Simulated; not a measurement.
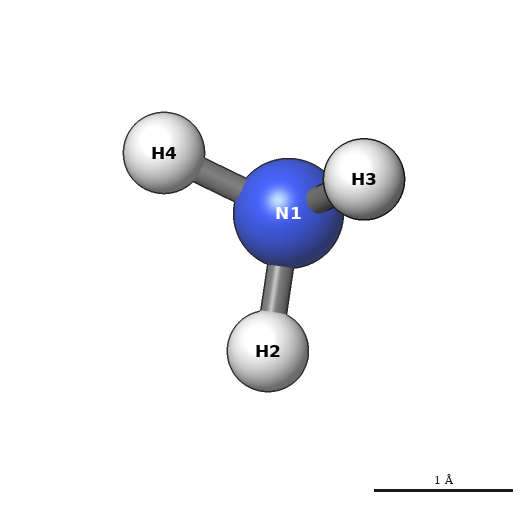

The view is orthographic, and the bar gives the scale. The computed structure is the end point of a PBE0-D4/def2-TZVP optimisation. No frequency run is at hand to confirm it as a minimum.

Write Cartesian coordinates in Å in the frame of the picture: x to the right, y up, z towards the viewer, origin at the mean of the atomic positions.

```xyz
4
NH3
N    0.13   0.08  -0.24
H   -0.02  -0.92  -0.20
H    0.68   0.33   0.57
H   -0.78   0.52  -0.13
```

Timing: the PBE0-D4/def2-TZVP relaxation behind this (4 atoms in its input) took 0.95 s of wall time on 2 threads of Intel Xeon Platinum 8488C. The host was shared with other jobs. The program was a development build.
